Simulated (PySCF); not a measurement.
## NMR shielding calculation, with input and output: C$_{5}$H$_{3}$FO$_{2}$S$_{2}$

The run: NMR shielding calculation of C$_{5}$H$_{3}$FO$_{2}$S$_{2}$, SMILES CSSc1c(F)c(=O)c1=O. Method and program: GIAO PBE0/pcSseg-1 NMR shielding, non-relativistic, gas phase (PySCF 2.14.0).

The geometry comes from this level: GFN2-xTB. Figures and captions count atoms from 1; the log counts them from 0 in places.

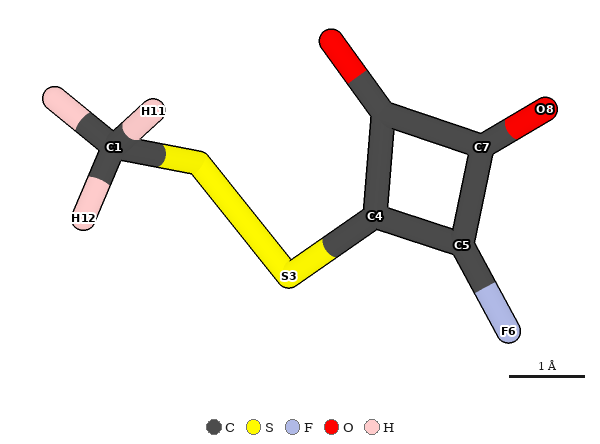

Fig. 1: The structure as given in the input (stick view, seen at an oblique angle; atoms are numbered from 1 in the order of the input). Bond lengths as drawn: C–C 1.37 to 1.54 Å, C–F 1.32 Å, C–H 1.08 to 1.09 Å, C–O 1.19 Å, C–S 1.71 to 1.82 Å and S–S 2.05 Å.

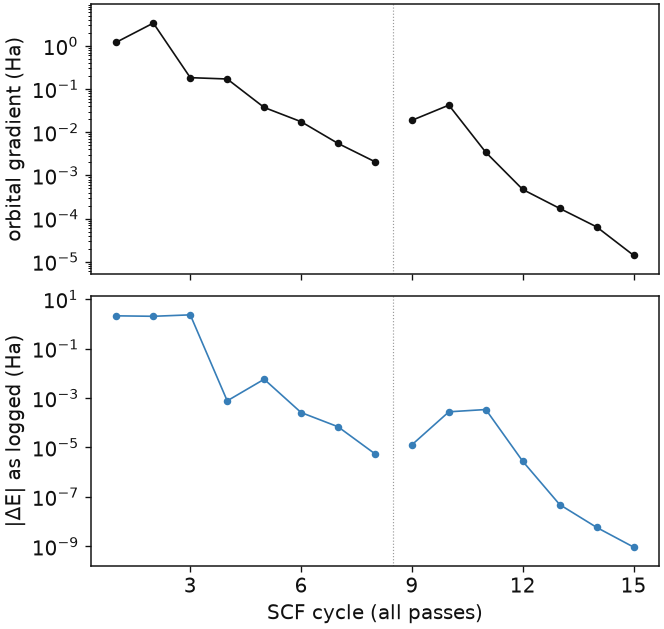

Fig. 2: Convergence of the self-consistent field: orbital gradient and size of the energy change against the SCF cycle. The dotted line marks the change from a coarse to the final integration grid. The first 8 cycles use a coarse grid, the final grid takes over at cycle 9, and the field converges after 15 cycles in all.

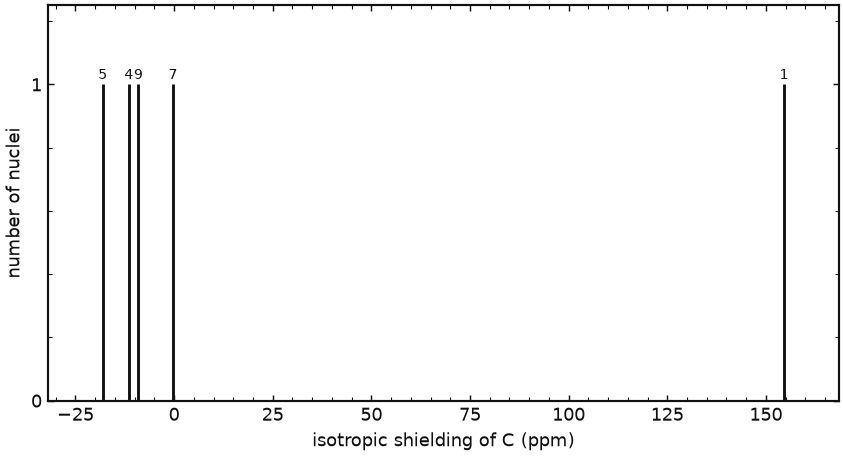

Fig. 3: Isotropic shieldings of the carbon nuclei in this fixed geometry, labelled by atom number; shielding grows to the right, so chemical shift grows to the left. The least shielded is C5 (−18.1 ppm), the most shielded C1 (154.6 ppm).

The input and output of the run follow.

Input:
```
{"job": {"kind": "nmr", "xc": "PBE0", "basis": "pcSseg-1", "pop": false}, "charge": 0, "multiplicity": 1}
C      2.531256     0.447575    -0.511515
S      1.889148     0.879832     1.135042
S      0.748766    -0.753857     1.605319
C     -0.733768    -0.446560     0.803663
C     -1.968974    -1.049130     0.805541
F     -2.425258    -2.103620     1.450633
C     -2.572025    -0.125714    -0.170519
O     -3.635681     0.035199    -0.689744
C     -1.184814     0.547238    -0.227891
O     -0.645606     1.411794    -0.844860
H      1.732504     0.528505    -1.242271
H      2.956718    -0.550424    -0.490349
H      3.303347     1.179649    -0.723803
```

The first line tells a small driver script what to run in PySCF; the rest is the geometry in Å.

Run as:
```bash
OMP_NUM_THREADS=1 python <driver script> task.json out
```

The program's output:
```
coarse grid: 13800 points
cycle   1  E = -1237.7246532760  dE =  2.121e+00  |g| = 1.214e+00  |ddm| = 3.989e+00
cycle   2  E = -1235.6940415623  dE =  2.031e+00  |g| = 3.367e+00  |ddm| = 5.203e+00
cycle   3  E = -1238.0180171015  dE = -2.324e+00  |g| = 1.832e-01  |ddm| = 4.230e+00
cycle   4  E = -1238.0187860833  dE = -7.690e-04  |g| = 1.706e-01  |ddm| = 2.814e-01
cycle   5  E = -1238.0245397549  dE = -5.754e-03  |g| = 3.741e-02  |ddm| = 1.644e-01
cycle   6  E = -1238.0247981449  dE = -2.584e-04  |g| = 1.749e-02  |ddm| = 4.833e-02
cycle   7  E = -1238.0248668113  dE = -6.867e-05  |g| = 5.487e-03  |ddm| = 2.287e-02
cycle   8  E = -1238.0248723205  dE = -5.509e-06  |g| = 2.066e-03  |ddm| = 7.651e-03
final grid: 129672 points
cycle   9  E = -1238.1164727293  dE =  1.281e-05  |g| = 1.882e-02  |ddm| = 3.286e-02
cycle  10  E = -1238.1161961302  dE =  2.766e-04  |g| = 4.231e-02  |ddm| = 4.737e-02
cycle  11  E = -1238.1165385431  dE = -3.424e-04  |g| = 3.413e-03  |ddm| = 3.516e-02
cycle  12  E = -1238.1165412922  dE = -2.749e-06  |g| = 4.706e-04  |ddm| = 4.035e-03
cycle  13  E = -1238.1165413408  dE = -4.856e-08  |g| = 1.715e-04  |ddm| = 7.301e-04
cycle  14  E = -1238.1165413466  dE = -5.805e-09  |g| = 6.401e-05  |ddm| = 2.157e-04
cycle  15  E = -1238.1165413475  dE = -9.265e-10  |g| = 1.406e-05  |ddm| = 7.799e-05
converged SCF energy = -1238.1165413475

GIAO shielding tensors (ppm)
atom      isotropic    diamagn.    paramagn.     s11        s22        s33       span
  0 C      154.596     251.537     -96.941    128.298    149.178    186.311     58.013
  1 S      484.364    1055.254    -570.890    274.384    458.532    720.176    445.791
  2 S      384.483    1054.615    -670.132    292.008    376.065    485.377    193.369
  3 C      -11.465     268.607    -280.073    -93.058    -74.774    133.436    226.494
  4 C      -18.068     253.152    -271.220   -110.907     -9.006     65.708    176.616
  5 F      240.094     469.379    -229.285    125.865    147.198    447.218    321.353
  6 C       -0.268     259.588    -259.857    -78.557     29.018     48.735    127.292
  7 O     -249.675     393.334    -643.009   -801.656   -264.069    316.699   1118.355
  8 C       -9.021     244.565    -253.587    -91.459      3.815     60.580    152.039
  9 O     -240.005     401.121    -641.126   -766.638   -321.975    368.597   1135.235
 10 H       28.566      31.103      -2.537     23.748     28.308     33.641      9.893
 11 H       29.184      29.354      -0.169     24.901     27.389     35.263     10.362
 12 H       29.483      28.251       1.233     24.683     25.696     38.071     13.387
```

Summary:

- outcome: converged
- total energy: −1238.116541 hartree
- HOMO: −7.49 eV
- LUMO: −2.44 eV
- dipole moment: 3.85 D
- isotropic shielding, C: −18.1 to 154.6 ppm
- isotropic shielding, S: 384.5 to 484.4 ppm
- isotropic shielding, F: 240.1 ppm
- isotropic shielding, O: −249.7 to −240.0 ppm
- isotropic shielding, H: 28.6 to 29.5 ppm
- hardware: 1 CPU thread, shared host
- wall time: 36 s
- peak memory: 0.88 GiB

Hardware: one thread of Intel Xeon Platinum 8488C. The machine was shared with other jobs.
